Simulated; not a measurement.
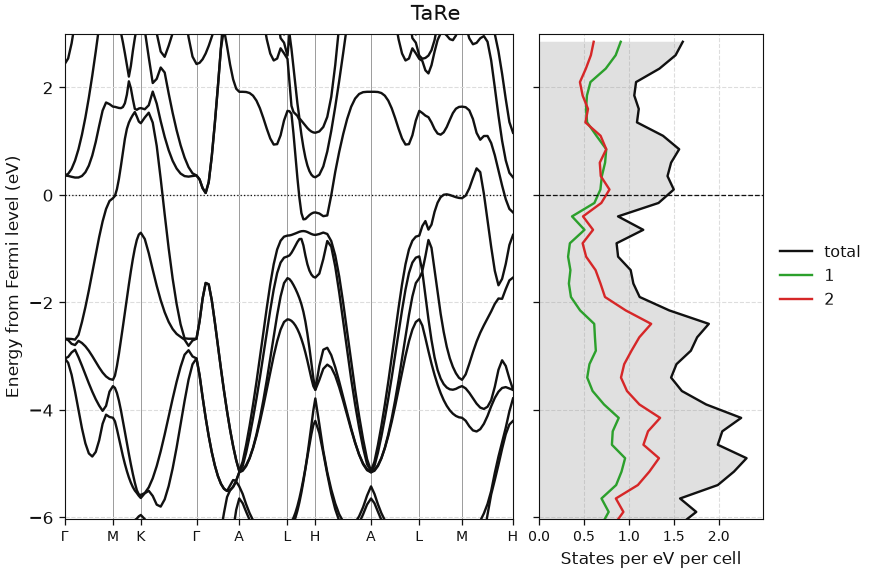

Band structure and density of states. Energies are counted from the Fermi level. The path runs straight from each named point to the next. The partial curves are projected on Löwdin-orthogonalised atomic shells.

Calculation on TaRe, space group P-6m2, 2 atoms in the cell, a structure borrowed from another compound.

Method: DFT with r2SCAN, PAW plane waves, no spin polarisation, 12×12×11 k mesh, 500 eV cutoff.

Question: The numbered curves are projections. Which is which? The candidates: Re, Ta.

Answer: 1 is Ta; 2 is Re.

Question: Metal, semiconductor or insulator?

Answer: A metal: 2 bands cross the Fermi level along this path.

The structure was built from a prototype or by substitution, so it need not be a known phase. The cell is at 103 GPa in this functional. Spin-orbit coupling is left out, which matters for Re and Ta.

Cost: the run behind this (2 atoms in its input) needed 30 s of wall time on one thread of Intel Xeon 6975P-C (Granite Rapids). The host was shared, and the program was a development build.
